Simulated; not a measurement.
**Ni: single-point calculation (part 1 of 3)**

The run: single-point calculation of Ni (slab, 5 atoms in the cell). Method and program: DFT, LDA, plane waves, PAW, Ueff = 5 eV on Ni d.

The run did not end well. Figures and captions count atoms from 1; the log counts them from 0 in places.

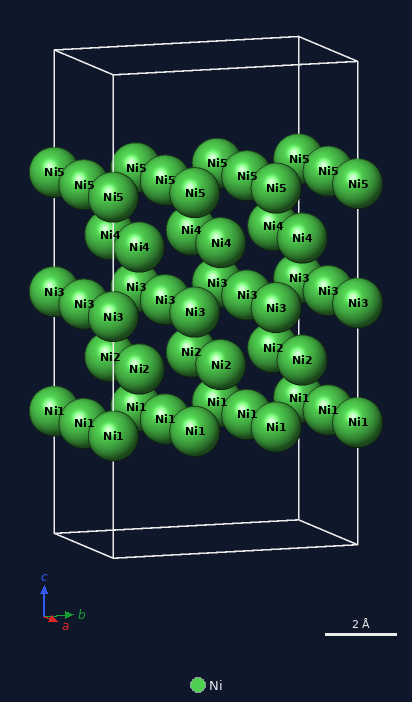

*The input geometry (spheres-only view of the 2 × 3 repeat of the cell, with the vacuum cut short, seen slightly off an axis; atoms are numbered from 1 in the order of the input).*

### The input
```yaml
crystal:
  lattice:
    - [2.4496600373, 0.0, 0.0]
    - [0.0, 2.4496600373, 0.0]
    - [0.0, 0.0, 22.9287]
  atoms:
    - { symbol: Ni, position: [0.0, 0.0, 0.3509782099], spin: 1.0 }
    - { symbol: Ni, position: [0.5, 0.5, 0.423887029], spin: 1.0 }
    - { symbol: Ni, position: [0.0, 0.0, 0.49999992], spin: 1.0 }
    - { symbol: Ni, position: [0.5, 0.5, 0.5761129653], spin: 1.0 }
    - { symbol: Ni, position: [0.0, 0.0, 0.6490218759], spin: 1.0 }
  periodic: [true, true, false]
magnetization:
  spin_polarized: true
kpoints:
  mp_grid: { grid: [17, 17, 1], shift: [0.5, 0.5, 0.0] }
scf:
  occupations: { method: fermi_dirac, width: 0.1 }
hamiltonian:
  xc: lda
  pseudopotentials: { kind: paw }
  hubbard: { sites: [{ species: Ni, l: d, u_eff: 5.0 }], double_counting: fll }
output:
  forces: true
  stress: true
  eigenvalues: true
```

Hardware: 3 threads of Intel Xeon (Sapphire Rapids), 64 GiB of memory available, shared host.

Launched with:
```bash
dft run input.yaml --threads 3 --pin off --max-ram 9216MiB --backend cpu --events-out ev --progress --plain --runs-dir out
```

### What the program printed
```
Warning: crystal.periodic: the lattice vector that does not repeat stood 0.000° off the slab's normal, 22.929 Å along it as the deck builds it. The run solves the slab on a vector along the normal, 37.468 Å long, with every atom where it was (on the deck's vector they left 16.09 Å outside them, and the widest stretch free of ions among them is 1.75 Å). A fractional position that the run reports is one of the run's cell, which starts as this one, and not of the deck's: it goes into a deck with that cell's vectors. The slab on that cell runs as it stands in a deck that lists each atom with its symbol and moment, types crystal.periodic and leaves out crystal.checkpoint, crystal.saddle_side, crystal.structure_sha256, crystal.space_group, crystal.setting, crystal.reduce_to_primitive, crystal.supercell, crystal.defects and each atom's wyckoff. Where those keys changed the vectors of the plane, lay the indices of each lattice_plane and lattice_line anew on these rows. Along the normal they count this vector already. An outside_sphere can name other atoms there (type this run's as sites). In the order of the run's atom list the slab is: crystal.lattice: [[2.4496600373, 0.0, 0.0], [0.0, 2.4496600373, 0.0], [0.0, 0.0, 37.467507609228406]]; position: [0.0, 0.0, 0.21478541261047218]; position: [0.5, 0.5, 0.25940285708885596]; position: [0.0, 0.0, 0.30598107259422513]; position: [0.5, 0.5, 0.35255938252536845]; position: [0.0, 0.0, 0.39717688299829745];
Warning: the atoms were moved onto the symmetric positions of the space group found under crystal.symmetry.tolerance 1.0e-5 (fractional; no operation is sought that the atoms, as they stand in a round, miss by more than twice it, and no atom is moved by as much as it), and the run uses the moved positions. Before a round's move an operation carried an atom to 3.67e-6 Å from where it should land, the largest such distance. Atom 2 (counting from 0) moved farthest, by 1.83e-6 Å; the longest move in fractions of the cell, of whichever atom, is 4.9e-3 of the tolerance, in 1 round. To run the atoms as typed, lower crystal.symmetry.tolerance until the operations that they miss are no longer found, or set crystal.symmetry.detect: false (a key that needs symmetry detection or time reversal refuses this as the deck is read). The cell that the run holds for the slab and the positions used, fractions of it, in the order of the run's atom list, to be typed as slab_cell_height_set says: crystal.lattice: [[2.4496600373, 0.0, 0.0], [0.0, 2.4496600373, 0.0], [0.0, 0.0, 37.467507609228406]]; position: [0.0, 0.0, 0.2147853863695312]; position: [0.5, 0.5, 0.2594028588451876]; position: [0.0, 0.0, 0.3059811215634438]; position: [0.5, 0.5, 0.3525593842817001]; position: [0.0, 0.0, 0.3971768567573565];
crystal.periodic: the lattice vector that does not repeat stood 0.000° off the slab's normal, 22.929 Å along it as the deck builds it. The run solves the slab on a vector along the normal, 37.468 Å long, with every atom where it was (on the deck's vector they left 16.09 Å outside them, and the widest stretch free of ions among them is 1.75 Å). A fractional position that the run reports is one of the run's cell, which starts as this one, and not of the deck's: it goes into a deck with that cell's vectors. The slab on that cell runs as it stands in a deck that lists each atom with its symbol and moment, types crystal.periodic and leaves out crystal.checkpoint, crystal.saddle_side, crystal.structure_sha256, crystal.space_group, crystal.setting, crystal.reduce_to_primitive, crystal.supercell, crystal.defects and each atom's wyckoff. Where those keys changed the vectors of the plane, lay the indices of each lattice_plane and lattice_line anew on these rows. Along the normal they count this vector already. An outside_sphere can name other atoms there (type this run's as sites). In the order of the run's atom list the slab is: crystal.lattice: [[2.4496600373, 0.0, 0.0], [0.0, 2.4496600373, 0.0], [0.0, 0.0, 37.467507609228406]]; position: [0.0, 0.0, 0.21478541261047218]; position: [0.5, 0.5, 0.25940285708885596]; position: [0.0, 0.0, 0.30598107259422513]; position: [0.5, 0.5, 0.35255938252536845]; position: [0.0, 0.0, 0.39717688299829745];
Ni: projections on atomic orbitals take those of the free atom [Ne] 3s2 3p6 3d8 4s2, of charge +0.00 (hamiltonian.pseudopotentials.projection_atoms); the dataset's partial waves leave at most 1.6e-6 of an orbital's norm unspanned inside its sphere
Engine: dft, x86_64-unknown-linux-gnu
Pseudopotentials: kind: paw
Pseudopotential: Ni, paw, valence charge 18, recommended cutoff 420 eV (normal), Ni.paw
Functional definition: SPW92
  exchange = slater_x
  correlation = pw_c
Crystal: 5 atoms, lattice volume = 224.836 Å³
Basis set: ecut = 420 eV, 4269 PW (Γ)
Bands: 57, of which v1, the nominal top of the filled ones, is band 45 counted from 1 (44 counted from 0)
Symmetry: 16 space group operations
Space group: P4/mmm (ITA 123), of the structure as read, at distance tolerance 6.1e-5 Å
Magnetic group: BNS 123.339 (UNI 999), of the structure as read, at distance tolerance 6.1e-5 Å
k-points: 45 of 289
Non-local potential: Ni, projectors of the file, l = 0: 3, l = 1: 2, l = 2: 3, l = 3: 1
PAW form: soft (Blöchl's): semilocal exchange-correlation on the pseudo side does not see the compensation charge
PAW frozen core: Ni, regenerated for the run's functional, and the local potential with it (the file was generated under x = pbe(κ = 0.804, μ = 0.2195149727645171), c = pbe(β = 0.06672455060314922))
PAW one-centre angular grid: Ni, 590 points (default); XC on 64 Gauss nodes
Initial density: superposition of atomic densities (neutral atoms: chi_scale 0, normalization atom)
Starting moments: Σ|m| = 5 μB on 5 of 5 sites
Initial wavefunctions: pseudopotential atomic-orbital guess
Functional: x = slater, c = lda
```

Cost: the run behind this (5 atoms in its input) was stopped at its time limit after 7 min of wall time on 3 threads of Intel Xeon Platinum 8488C (Sapphire Rapids). The machine was shared, and the program was a development build.
